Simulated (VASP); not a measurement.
# Electron bands of Janus MoSSe monolayer

Janus MoSSe monolayer, a = 3.214 Å in the plane. The plot shows bands taken from a PBE calculation by VASP (a plane-wave cutoff of 350 eV and 12 × 12 × 1 k-points). Dots are the computed points. Zero is the top of the valence band.

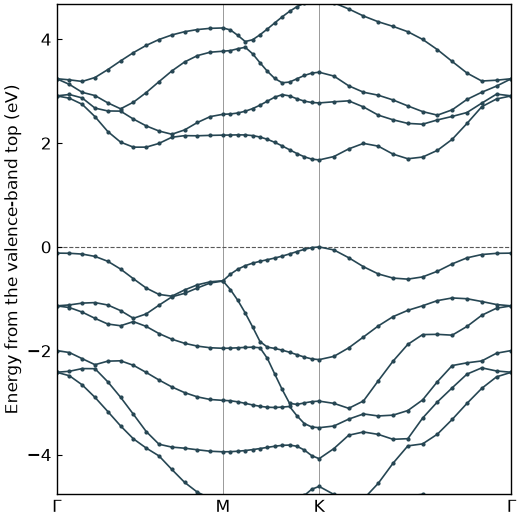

Both band edges lie at K on this path. The gap is 1.68 eV and direct on this path, to within 0.01 eV. PBE as a rule gives too small a gap, so the measured one is probably larger. The run leaves out spin–orbit coupling, which splits some of these bands by up to a few tenths of an eV.

| point | highest filled (eV) | lowest empty (eV) | difference (eV) |
| --- | --- | --- | --- |
| Γ | −0.12 | 2.91 | 3.03 |
| M | −0.65 | 2.15 | 2.80 |
| K | 0.00 | 1.68 | 1.68 |

The run (VASP, SCF and bands, PBE+D3(BJ), MoSeS, 3 atoms, k-mesh 12×12×1, cutoff 350 eV) took 8 s on 4 MPI ranks of AMD EPYC 9R45 (Zen 5), shared host.
